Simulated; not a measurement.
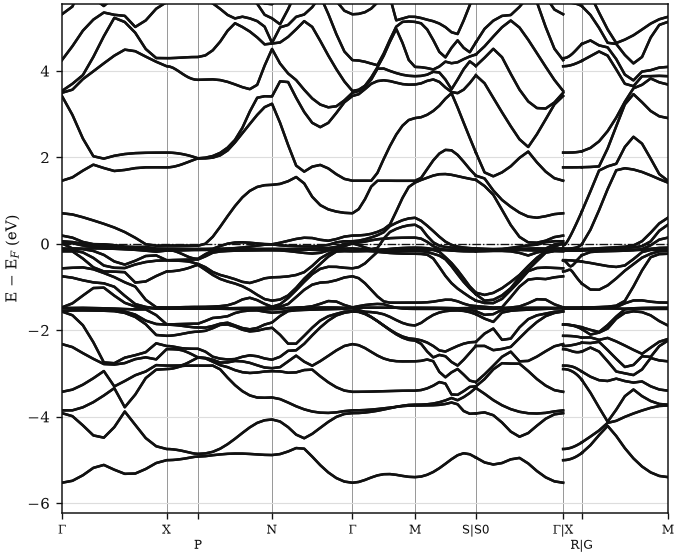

Band structure. Energies are counted from the Fermi level.

Q: What lattice type does the k path imply?

A: A body-centred tetragonal lattice: the path Γ–X–P–N–Γ–M–S|S0–Γ|X–R|G–M runs through the special points of its Brillouin zone.

System: YbGe2Ru2, space group I4/mmm, 5 atoms in the cell, ThCr2Si2 type; a = 5.76 Å, b = 5.76 Å, c = 5.76 Å, α = 137.47°, β = 137.47°, γ = 61.72°.

Method: DFT PBE, spin-orbit coupling, plane waves, PAW, 8×8×8 k mesh, 420 eV cutoff, Gaussian smearing of 0.05 eV.

Q: Metal, semiconductor or insulator?

A: A metal: bands cross the Fermi level along this path.

Q: Which levels at M lie nearest to the Fermi level?

A: At M the nearest levels lie 0.09 eV below and 0.14 eV above the Fermi level.

The cell is at 6 GPa in this functional.

Cost: a run of the PBE single point with spin-orbit coupling behind this (5 atoms in its input) took 91 s on 8 threads of Intel Xeon Platinum 8259CL (Skylake/Cascade Lake), with a peak memory of 2.6 GiB. The host was shared, so the time is rough. The program was a development build.
